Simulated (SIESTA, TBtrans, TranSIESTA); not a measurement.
# Green-function transport: K chain with CO on top of one atom (relaxed at zero bias, lead layers held), part 4 of 4

Wanted: T(E) and the current-voltage curve of K chain with CO on top of one atom (relaxed at zero bias, lead layers held). The current runs along the third cell vector; the first and last atoms are layers of the leads.

SIESTA 5.4.2, TranSIESTA 5.4.2 and TBtrans 5.4.2; LDA, numerical atomic orbitals (DZP), PseudoDojo norm-conserving files converted to PSML; Green functions with half-infinite leads (the session's first sound run).

So far. Step 8 (The open system under bias, bias -0.6 V): The open region is not held to a fixed charge; it ends 0.0084 electron under neutrality, which is small. Step 9 (Transmission and current under bias, bias -0.6 V): The current is -17.1 μA for both spins, so I/V is 0.368 G0. TBtrans prints one spin, half of that.

**10. The open system under bias, bias -0.9 V**

This step: LDA, numerical atomic orbitals (DZP), PseudoDojo norm-conserving files converted to PSML; open system by non-equilibrium Green functions (TranSIESTA 5.4.2).

The bias moves on to -0.9 V from the last converged density.

DEV.fdf reads:

```
SystemLabel DEV
NumberOfAtoms 11
NumberOfSpecies 3
%block ChemicalSpeciesLabel
  1 19 K
  2 6 C
  3 8 O
%endblock ChemicalSpeciesLabel
LatticeConstant 1.0 Ang
%block LatticeVectors
  9.000000 0.000000 0.000000
  0.000000 9.000000 0.000000
  0.000000 0.000000 36.900000
%endblock LatticeVectors
AtomicCoordinatesFormat Ang
%block AtomicCoordinatesAndAtomicSpecies
  4.500000 4.500000 2.050000 1
  4.500000 4.500000 6.150000 1
  4.503175 4.500000 10.253972 1
  4.521273 4.500000 14.356831 1
  4.205860 4.499999 18.449998 1
  7.061639 4.500000 18.449997 2
  8.216830 4.500001 18.449999 3
  4.521274 4.500000 22.543153 1
  4.503175 4.500000 26.646026 1
  4.500000 4.500000 30.750000 1
  4.500000 4.500000 34.850000 1
%endblock AtomicCoordinatesAndAtomicSpecies
XC.Functional LDA
XC.Authors PW92
PAO.BasisSize DZP
PAO.EnergyShift 0.01 Ry
PAO.SplitNorm 0.15
Mesh.Cutoff 300 Ry
ElectronicTemperature 300 K
Spin non-polarized
MaxSCFIterations 120
SCF.MustConverge true
SCF.DM.Tolerance 0.002
SCF.H.Tolerance 0.03 eV
TS.SCF.DM.Tolerance 0.0001
TS.SCF.H.Tolerance 3.675e-04 Ry
SCF.Mixer.Method Pulay
SCF.Mixer.Weight 0.1
SCF.Mixer.History 4
WriteMullikenPop 1
%block kgrid.MonkhorstPack
  1 0 0 0.0
  0 1 0 0.0
  0 0 5 0.0
%endblock kgrid.MonkhorstPack
%block TS.Elecs
  Left
  Right
%endblock TS.Elecs
%block TS.Elec.Left
  HS ELEC.TSHS
  DM-init bulk
  chemical-potential Left
  semi-inf-direction -A3
  electrode-position 1
  bulk true
  Eta 0.0001 eV
  Out-of-core true
  tbt.Out-of-core false
%endblock TS.Elec.Left
%block TS.Elec.Right
  HS ELEC.TSHS
  DM-init bulk
  chemical-potential Right
  semi-inf-direction +A3
  electrode-position end -1
  bulk true
  Eta 0.0001 eV
  Out-of-core true
  tbt.Out-of-core false
%endblock TS.Elec.Right
%block TS.ChemPots
  Left
  Right
%endblock TS.ChemPots
%block TS.ChemPot.Left
  mu V/2
  contour.eq
    begin
      C-Left
      T-Left
    end
%endblock TS.ChemPot.Left
%block TS.Contour.C-Left
  part circle
  from -60.0 eV + V/2 to -10 kT + V/2
  points 40
  method g-legendre
%endblock TS.Contour.C-Left
%block TS.Contour.T-Left
  part tail
  from prev to inf
  points 10
  method g-fermi
%endblock TS.Contour.T-Left
%block TS.ChemPot.Right
  mu -V/2
  contour.eq
    begin
      C-Right
      T-Right
    end
%endblock TS.ChemPot.Right
%block TS.Contour.C-Right
  part circle
  from -60.0 eV - V/2 to -10 kT - V/2
  points 40
  method g-legendre
%endblock TS.Contour.C-Right
%block TS.Contour.T-Right
  part tail
  from prev to inf
  points 10
  method g-fermi
%endblock TS.Contour.T-Right
TS.Elecs.Neglect.Principal true
TS.Contours.Eq.Pole 2.5 eV
%block TS.Contours.nEq
  neq
%endblock TS.Contours.nEq
%block TS.Contour.nEq.neq
  part line
  from -|V|/2 - 5 kT to |V|/2 + 5 kT
  delta 0.02 eV
  method mid-rule
%endblock TS.Contour.nEq.neq
SaveElectrostaticPotential true
DM.UseSaveDM true
SolutionMethod transiesta
TS.Voltage -0.9 eV
TS.SCF.dQ.Converge false
TS.Contours.nEq.Eta 0.005 eV
```

Started as:

```bash
OMP_NUM_THREADS=1 mpirun -n 4 siesta DEV.fdf > main.scf-0.9.out
```

What it wrote:

```text
[...]
initatomlists: Number of atoms, orbitals, and projectors:     11   107   183
siesta: k-grid: Number of k-points = 3
ts: Voltage                                         =   -0.9000 Volts
Attempting to read DM, EDM from TSDE file... Succeeded...
InitMesh: MESH = 96 x 96 x 400 = 3686400
[...]
iscf     Eharris(eV)        E_KS(eV)     FreeEng(eV)     dDmax    Ef(eV) dHmax(eV)
[...]
ts-scf:   18    -9504.316426    -9504.318245    -9504.318245  0.000170 -2.461512  0.002545
ts-q:    54.753    17.735     0.250    17.735     0.199 -0.631E-01
[...]
ts-q:    54.754    17.735     0.250    17.735     0.199 -0.629E-01
ts-scf:   21    -9504.317363    -9504.317527    -9504.317527  0.000060 -2.461512  0.000335
[...]
SCF Convergence by DM+H criterion
max |DM_out - DM_in|         :     0.0000599955
max |H_out - H_in|      (eV) :     0.0003345101
     Q(TS) - Q(dev)          :    -0.0628506524
SCF cycle converged after 21 iterations
Total charge                  [Q]  :     90.93715
Excess charge                [dQ]  : -6.28507E-02
siesta:         Total =   -7924.584724
siesta:         Fermi =      -2.461512
dhscf: Vacuum level (max, mean) =    0.384853   -0.156870 eV
Job completed
```

Run time: 13 s. Hardware: 4 MPI ranks of Arm Neoverse V2, shared host; peak memory 1.3 GiB.

Electrostatic, mean over the points within 1.5 Å of the atoms' projections. Table of potential energy less that at 0 V, bias -0.9 V by z:

| z (Å) | potential energy less that at 0 V, bias -0.9 V (eV) |
| --- | --- |
| 0.0 | -0.450 |
| 2.5 | -0.422 |
| 5.0 | -0.425 |
| 7.5 | -0.462 |
| 10.0 | -0.334 |
| 12.5 | -0.239 |
| 15.0 | -0.397 |
| 17.5 | -0.109 |
| 20.0 | 0.248 |
| 22.5 | -0.100 |
| 25.0 | -0.100 |
| 27.5 | 0.152 |
| 30.0 | 0.249 |
| 32.5 | 0.340 |
| 35.0 | 0.413 |

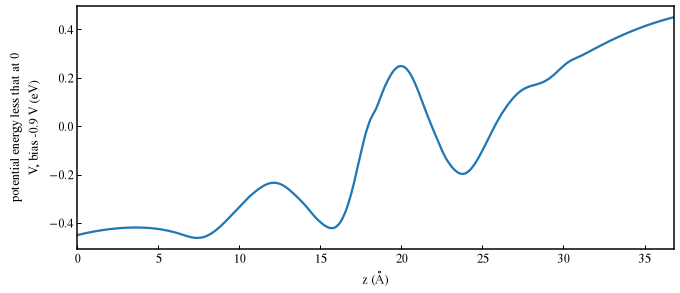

Potential energy less that at 0 V, bias -0.9 V, plotted against z.

The open region is not held to a fixed charge; it ends 0.063 electron under neutrality, which can shift levels. Over a third of the bias falls in the electrode layers or within 2 Å of them; a longer scattering region was not tried.

**11. Side by side**

The series side by side:

```
bias (V)  excess charge of the open region (e)
    -0.9                               -0.0629
    -0.6                              -0.00842
    -0.3                               0.00133
```

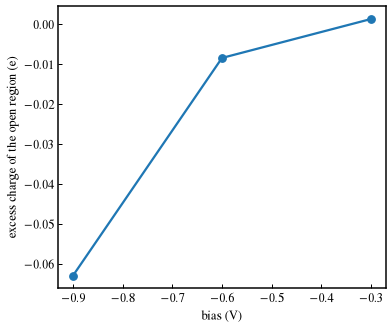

The series as plots.

The runs together. Table of potential energy less that at 0 V by z:

| z (Å) | -0.9 (eV) | -0.6 (eV) | -0.3 (eV) |
| --- | --- | --- | --- |
| 0.0 | -0.450 | -0.300 | -0.150 |
| 2.5 | -0.422 | -0.295 | -0.149 |
| 5.0 | -0.425 | -0.297 | -0.150 |
| 7.5 | -0.462 | -0.309 | -0.155 |
| 10.0 | -0.334 | -0.206 | -0.106 |
| 12.5 | -0.239 | -0.117 | -0.0520 |
| 15.0 | -0.397 | -0.235 | -0.112 |
| 17.5 | -0.109 | -0.0709 | -0.0447 |
| 20.0 | 0.248 | 0.232 | 0.116 |
| 22.5 | -0.100 | 0.135 | 0.0806 |
| 25.0 | -0.100 | 0.0987 | 0.0562 |
| 27.5 | 0.152 | 0.241 | 0.132 |
| 30.0 | 0.249 | 0.270 | 0.150 |
| 32.5 | 0.340 | 0.281 | 0.148 |
| 35.0 | 0.413 | 0.294 | 0.150 |

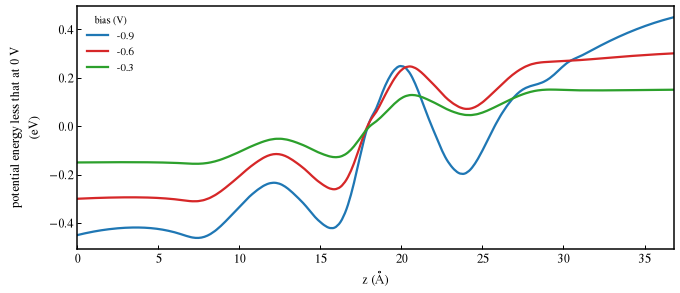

Potential energy less that at 0 V, plotted against z.

**12. Transmission and current under bias, bias -0.9 V**

This step: LDA, numerical atomic orbitals (DZP), PseudoDojo norm-conserving files converted to PSML; open system by non-equilibrium Green functions (TBtrans 5.4.2).

TBT.fdf reads:

```
TS.Voltage -0.9 eV
%block TBT.k
  1 0 0 0.0
  0 1 0 0.0
  0 0 1 0.0
%endblock TBT.k
%block TBT.Contour.line
  from -2.0125 eV to 2.0125 eV
  delta 0.025 eV
  method mid-rule
%endblock TBT.Contour.line
TBT.T.Bulk true
TBT.DOS.Gf true
TBT.T.Eig 3
TBT.Elecs.Eta 0.0001 eV
TBT.DOS.A true
TBT.Current.Orb true
%include DEV.fdf
```

Started as:

```bash
OMP_NUM_THREADS=1 mpirun -n 4 tbtrans TBT.fdf > main.tbt-0.9.out
```

What it wrote:

```text
[set-up: chosen lines alone; mixer, timer, moment and ruler lines and repeats of a warning are left out throughout]
                           *  WELCOME TO TBtrans  *
reinit: Reading from file TBT.fdf
reinit: System Label: DEV
tbt: Number of transport k-points = 1
tbt: Electronic temperature (reference)             =  300.0000 K
tbt: Voltage                                        =   -0.9000 Volts
tbt:           >> Electrodes <<
tbt: >> Left
tbt:   Chemical shift                               =   -0.450000 eV
tbt:   Electronic temperature                       =  300.000000 K
[...]
tbt:   Chemical shift                               =    0.450000 eV
tbt:   Electronic temperature                       =  300.000000 K
tbt:   Electrode self-energy imaginary Eta          =  0.1000E-03 eV
ts:              >> TBtrans contour <<
 Left principal cell is perfect!
 Right principal cell is perfect!
Region (7): [A]-device
  [ 3 -- 9 ]
  [ 1 -- 2 ]
  [ 3 -- 4 ]
  [ 10 -- 11 ]
  [ 8 -- 9 ]
Region (3): [TRI] device region
tbt: [memory] sum of electrode and sparse: 284.738 kB
tbt: Estimated file size of DEV.TBT.nc: 2.834 MB
[...]
Currents (ensure entire Fermi function window):
Left -> Right, V [V] / I [A]: -.900000     V / -.101067E-04 A
Left -> Right, V [V] / P [W]: -.900000     V / -.557989E-05 W
```

Run time: 0.66 s. Hardware: 4 MPI ranks; peak memory 0.2 GiB.

One spin; bias -0.9 V; set to 0 where a lead has no channel. The transmission by energy, zero at the mean Fermi level:

```
energy (eV)  transmission
     -2.000             0
     -1.800             0
     -1.600             0
     -1.400             0
     -1.200             0
     -1.000             0
     -0.800             0
     -0.600             0
     -0.400             0
     -0.200        0.0726
      0.000         0.587
      0.025         0.593
      0.200         0.431
      0.400         0.227
      0.600        0.0327
      0.800         0.106
      1.000         0.373
      1.075         0.408
      1.200         0.249
      1.375         0.330
      1.400         0.316
      1.600         0.699
      1.800         0.837
      1.875         0.989
      2.000         0.764
```

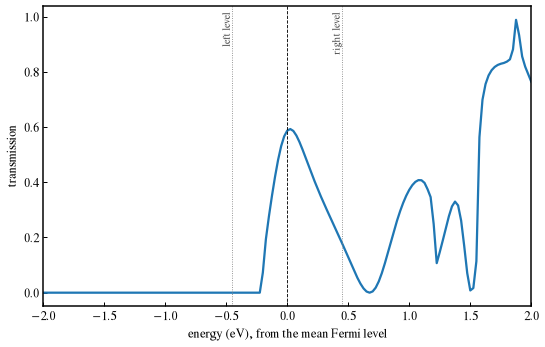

Transmission against energy.

The current is -20.2 μA for both spins, so I/V is 0.290 G0. TBtrans prints one spin, half of that.

**13. Side by side**

Results by setting:

```csv
bias (V),"current (A, both spins)"
-0.9,-2.02e-5
-0.6,-1.71e-5
-0.3,-8.63e-6
```

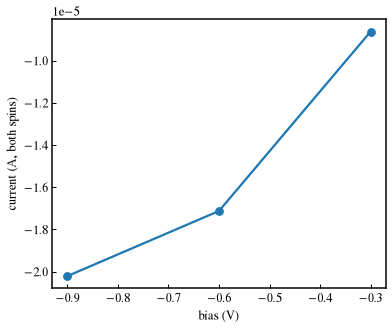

The series as plots.

The runs together. Table of transmission by energy, zero at the mean Fermi level:

| energy (eV) | -0.9 | -0.6 | -0.3 |
| --- | --- | --- | --- |
| -2.0000 | 0 | 0 | 0 |
| -1.7500 | 0 | 0 | 0 |
| -1.5000 | 0 | 0 | 0 |
| -1.2500 | 0 | 0 | 0 |
| -1.0000 | 0 | 0 | 0 |
| -0.7500 | 0 | 0 | 0 |
| -0.5000 | 0 | 0 | 0.473 |
| -0.2500 | 0 | 0.327 | 0.395 |
| 0.0000 | 0.587 | 0.424 | 0.392 |
| 0.2500 | 0.376 | 0.313 | 0.147 |
| 0.5000 | 0.128 | 0.0302 | 0.0197 |
| 0.7500 | 0.0407 | 0.174 | 0.420 |
| 1.0000 | 0.373 | 0.553 | 0.703 |
| 1.0750 | 0.408 | 0.606 | 0.738 |
| 1.1750 | 0.346 | 0.631 | 0.763 |
| 1.2500 | 0.147 | 0.605 | 0.767 |
| 1.3750 | 0.330 | 0.128 | 0.737 |
| 1.5000 | 0.00810 | 0.217 | 0.464 |
| 1.7500 | 0.830 | 0.699 | 0.0994 |
| 1.8750 | 0.989 | 0.708 | 0.755 |
| 1.9250 | 0.856 | 1.49 | 0.940 |
| 2.0000 | 0.764 | 0.866 | 1.22 |

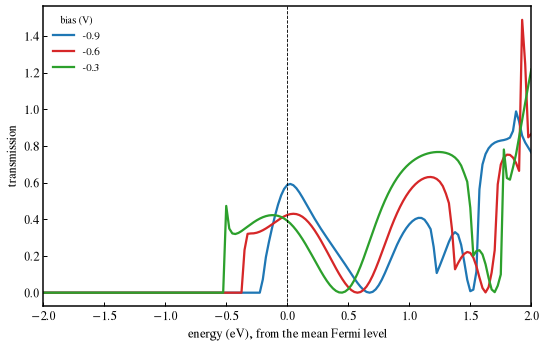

Transmission against energy.

**14. The I-V curve, case first run**

This step: LDA, numerical atomic orbitals (DZP), PseudoDojo norm-conserving files converted to PSML; open system by non-equilibrium Green functions (SIESTA post-processed).

The currents of all voltages are gathered, beside the estimate that a fixed zero-bias T(E) would give.

The current through one cell, both spins by bias:

```
bias (V)  self-consistent (μA)  from the zero-bias transmission (μA)
   0.000                     0                                     0
  -0.300                 -8.63                                 -7.79
  -0.600                 -17.1                                 -13.7
  -0.900                 -20.2                                 -17.3
```

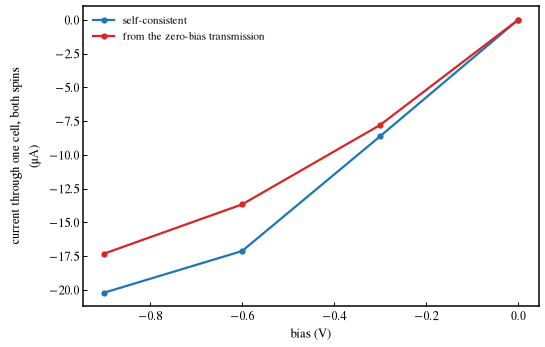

Current through one cell, both spins against bias.

**15. Self-consistent junction, 0 V: xc = "PBEsol"**

This step: PBEsol, numerical atomic orbitals (DZP), PseudoDojo norm-conserving files converted to PSML; open system by non-equilibrium Green functions (TranSIESTA 5.4.2).

Changed here: functional PBEsol. The functional moves the levels of the channel against the Fermi level. The pseudopotentials stay those of the first functional, a mismatch that the program tolerates. The electrode was run again at this level first.

DEV.fdf: that of step 10 with these lines changed.

```diff
@@ -28,4 +28,4 @@
 %endblock AtomicCoordinatesAndAtomicSpecies
-XC.Functional LDA
-XC.Authors PW92
+XC.Functional GGA
+XC.Authors PBEsol
 PAO.BasisSize DZP
@@ -36,3 +36,3 @@
 Spin non-polarized
-MaxSCFIterations 120
+MaxSCFIterations 200
 SCF.MustConverge true
@@ -41,6 +41,6 @@
 TS.SCF.DM.Tolerance 0.0001
-TS.SCF.H.Tolerance 3.675e-04 Ry
+TS.SCF.H.Tolerance 2.205e-04 Ry
 SCF.Mixer.Method Pulay
 SCF.Mixer.Weight 0.1
-SCF.Mixer.History 4
+SCF.Mixer.History 10
 WriteMullikenPop 1
@@ -135,3 +135,3 @@
 SolutionMethod transiesta
-TS.Voltage -0.9 eV
+TS.Voltage 0 eV
 TS.SCF.dQ.Converge false
```

Started as:

```bash
OMP_NUM_THREADS=1 mpirun -n 4 siesta DEV.fdf > main.v0.scf0.out
```

What it wrote:

```text
[...]
initatomlists: Number of atoms, orbitals, and projectors:     11   107   183
siesta: k-grid: Number of k-points = 3
ts: Voltage                                         =    0.0000 Volts
Attempting to read DM, EDM from TSDE file... Failed...
Attempting to read DM from file... Failed...
InitMesh: MESH = 96 x 96 x 400 = 3686400
[...]
iscf     Eharris(eV)        E_KS(eV)     FreeEng(eV)     dDmax    Ef(eV) dHmax(eV)
[...]
ts-scf:    7    -9522.232969    -9522.231347    -9522.231347  0.000443 -2.347068  0.003534
[...]
ts-q:    54.703    17.729     0.286    17.729     0.286  0.360E-02
ts-scf:   10    -9522.232781    -9522.231408    -9522.231408  0.000082 -2.347068  0.000526
[...]
SCF Convergence by DM+H criterion
max |DM_out - DM_in|         :     0.0000818194
max |H_out - H_in|      (eV) :     0.0005263097
     Q(TS) - Q(dev)          :     0.0036017259
SCF cycle converged after 10 iterations
Total charge                  [Q]  :     91.00360
Excess charge                [dQ]  :  3.60173E-03
siesta:         Total =   -7931.399649
siesta:         Fermi =      -2.347068
dhscf: Vacuum level (max, mean) =   -0.043385   -0.082399 eV
Job completed
```

Wall time 25 s (4 MPI ranks); peak memory 1.3 GiB.

This step gave:

| Quantity | Value |
| --- | --- |
| excess charge of the open region | 0.0036 e |

The open region is not held to a fixed charge; it ends 0.0036 electron over neutrality, which is small.

**16. Transmission at zero bias: xc = "PBEsol"**

This step: PBEsol, numerical atomic orbitals (DZP), PseudoDojo norm-conserving files converted to PSML; open system by non-equilibrium Green functions (TBtrans 5.4.2).

TBT.fdf: that of step 12 with these lines changed.

```diff
@@ -1,2 +1,2 @@
-TS.Voltage -0.9 eV
+TS.Voltage 0 eV
 %block TBT.k
```

Started as:

```bash
OMP_NUM_THREADS=1 mpirun -n 4 tbtrans TBT.fdf > main.v0.tbt0.out
```

What it wrote:

```text
[set-up: chosen lines alone; mixer, timer, moment and ruler lines and repeats of a warning are left out throughout]
                           *  WELCOME TO TBtrans  *
reinit: Reading from file TBT.fdf
reinit: System Label: DEV
tbt: Number of transport k-points = 1
tbt: Electronic temperature (reference)             =  300.0000 K
tbt: No applied bias
tbt:           >> Electrodes <<
tbt: >> Left
tbt:   Chemical shift                               =    0.000000 eV
tbt:   Electronic temperature                       =  300.000000 K
[...]
tbt:   Chemical shift                               =    0.000000 eV
tbt:   Electronic temperature                       =  300.000000 K
tbt:   Electrode self-energy imaginary Eta          =  0.1000E-03 eV
ts:              >> TBtrans contour <<
 Left principal cell is perfect!
 Right principal cell is perfect!
Region (7): [A]-device
  [ 3 -- 9 ]
  [ 1 -- 2 ]
  [ 3 -- 4 ]
  [ 10 -- 11 ]
  [ 8 -- 9 ]
Region (3): [TRI] device region
tbt: [memory] sum of electrode and sparse: 286.129 kB
tbt: Estimated file size of DEV.TBT.nc: 2.866 MB
[...]
Currents (ensure entire Fermi function window):
Left -> Right, V [V] / I [A]:  0.00000     V /  0.00000     A
Left -> Right, V [V] / P [W]:  0.00000     V /  0.00000     W
```

Elapsed: 0.67 s, on 4 MPI ranks; peak memory 0.2 GiB.

Numbers from this step:

- transmission at the Fermi level: 0.3335
- conductance: 0.3290 G₀
- thermopower: 18.23 μV/K

One spin; set to 0 where a lead has no channel. Table of transmission by energy, zero at the Fermi level:

| energy (eV) | transmission |
| --- | --- |
| -2.000 | 0 |
| -1.800 | 0 |
| -1.600 | 0 |
| -1.400 | 0 |
| -1.200 | 0 |
| -1.000 | 0 |
| -0.800 | 0 |
| -0.600 | 0.0709 |
| -0.400 | 0.258 |
| -0.200 | 0.403 |
| -0.150 | 0.407 |
| 0.000 | 0.333 |
| 0.200 | 0.120 |
| 0.400 | 0.00393 |
| 0.600 | 0.279 |
| 0.800 | 0.609 |
| 1.000 | 0.744 |
| 1.200 | 0.776 |
| 1.400 | 0.752 |
| 1.550 | 0.826 |
| 1.600 | 0.690 |
| 1.800 | 0.813 |
| 2.000 | 1.73 |

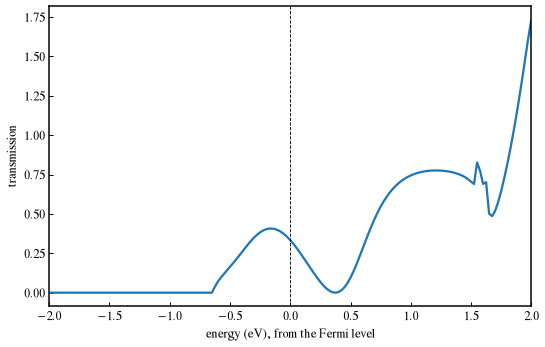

Transmission, plotted against energy.

The conductance is 0.329 G0, 6.2 % under that of the case first run. At the Fermi level one eigenchannel carries it, with T = 0.33. By hand: Mott's formula S = −(π²k²T/3e) d ln T/dE has the factor 7.33 µV/K × eV at 300 K; T(−0.05 eV) = 0.3708 and T(+0.05 eV) = 0.2865 give a slope of -2.58 per eV and S ≈ 18.9 µV/K, against 18.2 from the full integral.

**17. Current against voltage, case functional PBEsol**

This step: PBEsol, numerical atomic orbitals (DZP), PseudoDojo norm-conserving files converted to PSML; open system by non-equilibrium Green functions (SIESTA post-processed).

The current through one cell, both spins by bias:

| bias (V) | self-consistent (μA) | from the zero-bias transmission (μA) |
| --- | --- | --- |
| 0.000 | 0 | 0 |
| -0.300 | -8.11 | -7.33 |
| -0.600 | -16.1 | -12.9 |

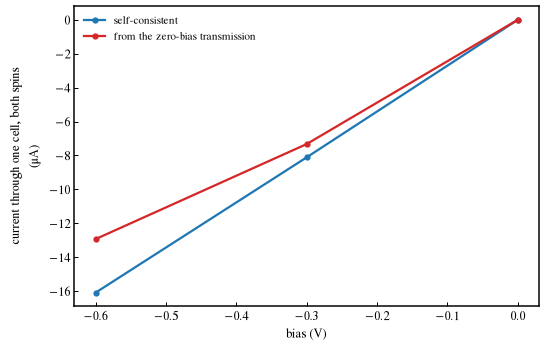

Current through one cell, both spins against bias.

**18. Results**

```yaml
conductance_first_run: 0.351 G₀
conductance_functional_pbesol: 0.329 G₀
largest_force_component_left_on_a_free_atom_in_the_relaxation_shown_at_its_settings: 0.0348 eV/Å
current_at_minus_0p9_v_first_run: -20.2 μA
current_at_minus_0p6_v_functional_pbesol: -16.1 μA
```

What this shows: The junction conducts 0.351 G0 at zero bias and carries -20.2 μA at -0.9 V. In the case first run the junction passes 35 % of what the lead's channels allow. At -0.9 V the self-consistent current is 1.2 times what the zero-bias transmission gives. The leads are evenly spaced chains of single atoms, an idealisation: real ones can dimerise or buckle, and some carry moments. Of the session's 19 records, 5 are not shown: repeated electrode runs and relaxations, cycles of the same form as earlier ones, some side tests of settings, or summaries that rest on unsound runs.

[Logs are printed without paths, hosts, clocks, repeated set-up lines and the standing remarks that a program may print on its own settings, such as how far it seeks lower states.]

[Hosts, paths, dates, database ids (printed as entryN), source tags and the programs' standing remarks are cut or masked in the printed files.]

[The hand estimate by Mott's formula is printed only where it lies within 25 % of the full integral.]
